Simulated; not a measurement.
# Bands of 1T-SnSe₂ bilayer along high-symmetry lines in an electric field

1T-SnSe₂ bilayer, a = 3.828 Å in the plane. A PBE calculation by the program (a plane-wave cutoff of 420 eV and 12 × 12 × 1 k-points). The field stands at right angles to the layer. Each panel has its zero at its own valence-band top.

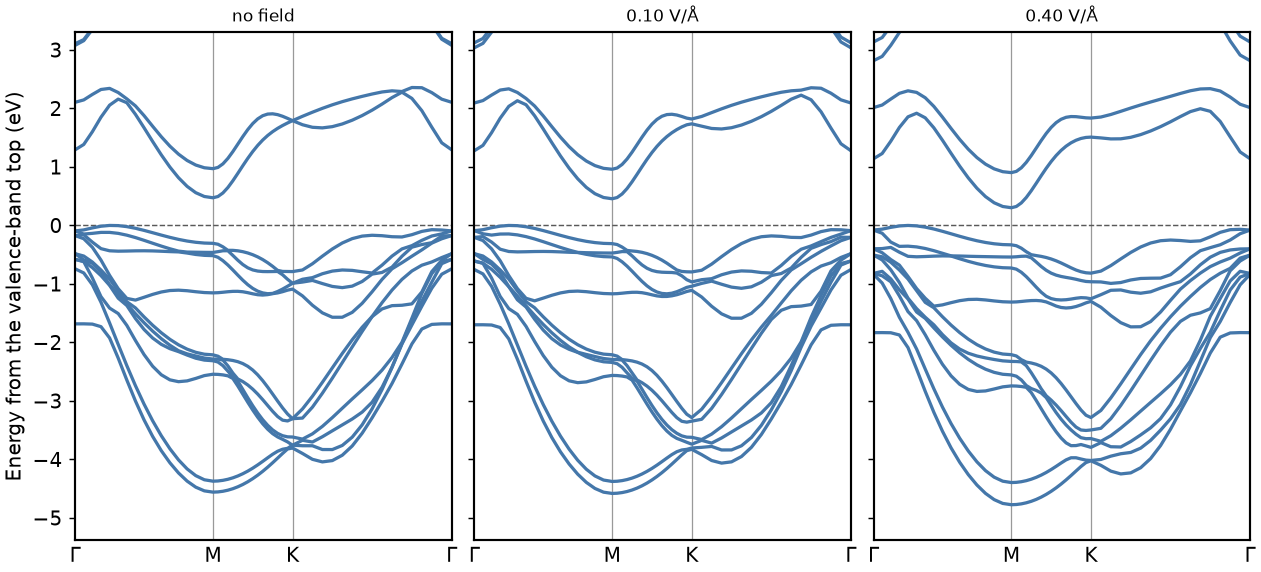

```
   field  gap on the path (eV)  smallest vertical gap (eV)                                     valence top  conduction bottom
no field                  0.47                        0.78  between Γ and M (about 25 % of the way from Γ)                  M
0.10 V/Å                  0.46                        0.77  between Γ and M (about 25 % of the way from Γ)                  M
0.40 V/Å                  0.30                        0.63  between Γ and M (about 25 % of the way from Γ)                  M
```

The gap on this path is largest with no field, 0.47 eV, and smallest with 0.40 V/Å, 0.30 eV. Spin–orbit coupling is left out.

Measured cost of the runs behind these results (PBE-D3(BJ), SnSe2, 6 atoms, k-mesh 12×12×1, cutoff 420 eV), all on 4 threads of Arm Neoverse V1, shared host:

| run | runs | wall time |
| --- | --- | --- |
| SCF, bands and DOS | 1 | 25 s |
| SCF and bands | 2 | 26 to 27 s each |
